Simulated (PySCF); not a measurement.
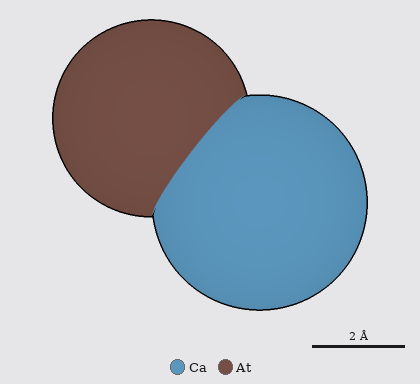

A diatomic species, drawn at its HF/def2-SVP (UHF) bond length. The species is neutral and a spin doublet. Singly occupied orbitals: σ↑. Program: PySCF 2.14.0; Ca def2-SVP, At def2-SVP with ECP60; scalar-relativistic core potentials.

Give the equilibrium distance, the harmonic wavenumber and the dissociation energy to ground-configuration atoms with CCSD(T)/def2-SVP (UHF); CCSD/def2-SVP (UHF); HF/def2-SVP (UHF); SCS-MP2/def2-SVP (UHF); wB97X/def2-SVP (UKS).

The species is CaAt.

| level | r_e (Å) | ω_e (cm⁻¹) | D_e (eV) |
| --- | --- | --- | --- |
| CCSD(T)/def2-SVP (UHF) | 3.002 | 202 | 2.41 |
| CCSD/def2-SVP (UHF) | 3.003 | 202 | 2.39 |
| HF/def2-SVP (UHF) | 3.014 | 203 | 2.42 |
| SCS-MP2/def2-SVP (UHF) | 3.004 | 202 | 2.44 |
| wB97X/def2-SVP (UKS) | 2.931 | 215 | 2.63 |
